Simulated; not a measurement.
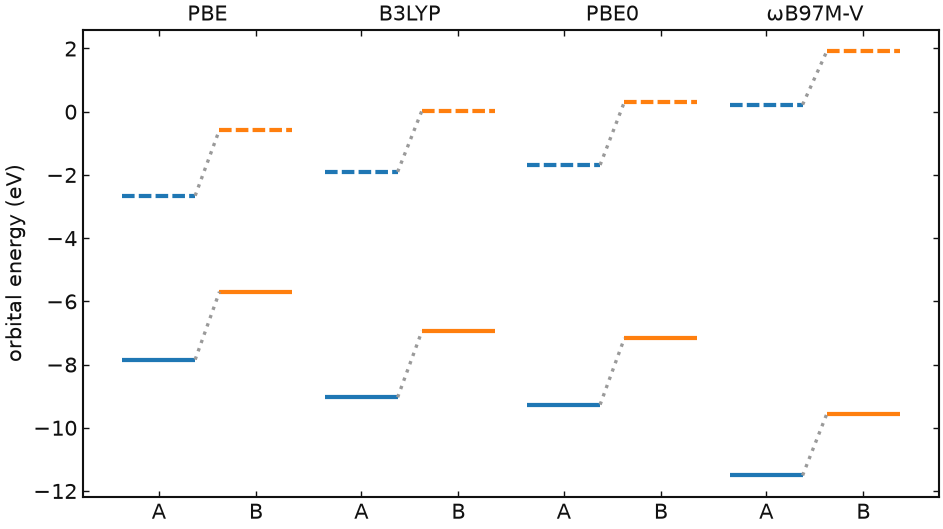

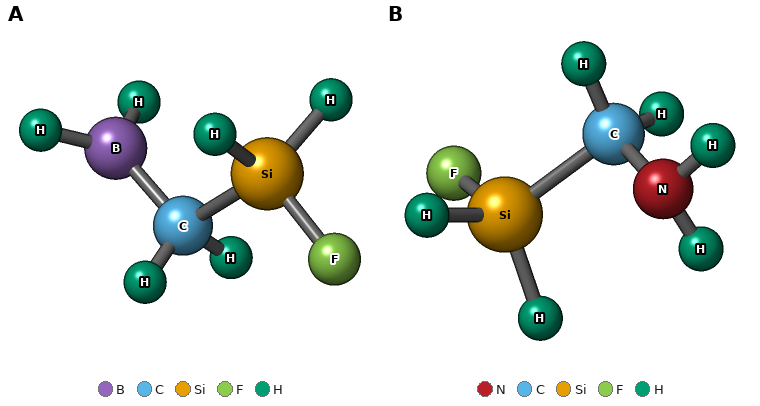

One change: A, CH₆BFSi (SMILES BC[SiH2]F), becomes B, CH₆FNSi (SMILES NC[SiH2]F). BH₂ on C is replaced by NH₂. HOMO (solid) and LUMO (dashed) computed in def2-TZVPP at PBE0-D4/def2-TZVP geometries, both minima by their frequencies, gas phase. Empty levels above zero depend strongly on the basis.

> What does the change do to HOMO and LUMO?

PBE: the HOMO rises by 2.14 eV, the LUMO rises by 2.09 eV, and the separation goes from 5.19 to 5.13 eV. B3LYP: the HOMO rises by 2.10 eV, the LUMO rises by 1.94 eV, and the separation goes from 7.13 to 6.98 eV. PBE0: the HOMO rises by 2.10 eV, the LUMO rises by 2.00 eV, and the separation goes from 7.58 to 7.48 eV. ωB97M-V: the HOMO rises by 1.95 eV, the LUMO rises by 1.70 eV, and the separation goes from 11.73 to 11.47 eV.

> Do the functionals agree on the effect?

They agree on the direction for both levels; the HOMO shift lies between 1.95 and 2.14 eV and the LUMO shift between 1.70 and 2.09 eV, while the separations themselves differ by up to 6.5 eV between functionals.

Known limits of this run: one conformer of each flexible molecule.
